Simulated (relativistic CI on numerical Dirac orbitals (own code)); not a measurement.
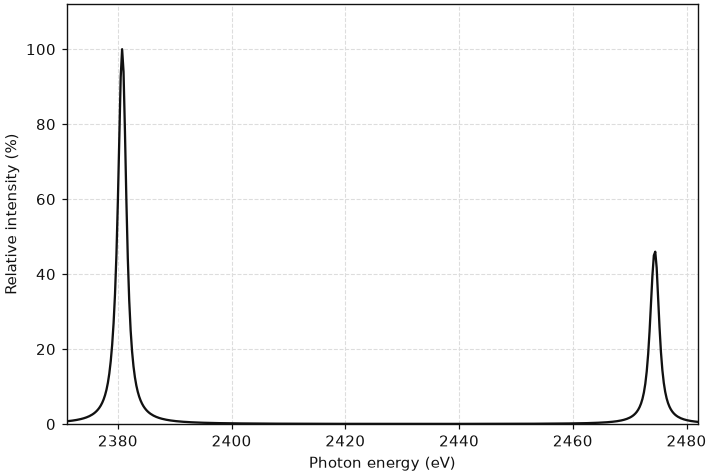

Computed core-level spectrum (absorption) of an ion of charge +5 in a field of Td symmetry with 10Dq = −3,800 cm⁻¹. Multiplet model: relativistic Dirac–Coulomb–Breit theory, one configuration a step, Slater integrals scaled by 0.8, 80 K, Voigt broadening (Lorentzian 1.6 eV, Gaussian 0.5 eV full widths), computed with a radial Dirac CI code.

**Identify the element and the shell or line.**

L₂,₃ X-ray absorption of Nb⁵⁺ (niobium, Z = 41), initial configuration [Kr]. The main maxima lie at 2380.8 eV (100) and 2474.4 eV (46), heights in % of the largest; the centroid is at 2410.9 eV. The lower edge holds 0.68 of the intensity (branching ratio, edges parted at 2427 eV), and the core spin-orbit splitting of the orbitals is 97.7 eV. The ground state has S = 0.00.

Note: free-ion energies, so absolute edge positions are off by a few eV from solids.
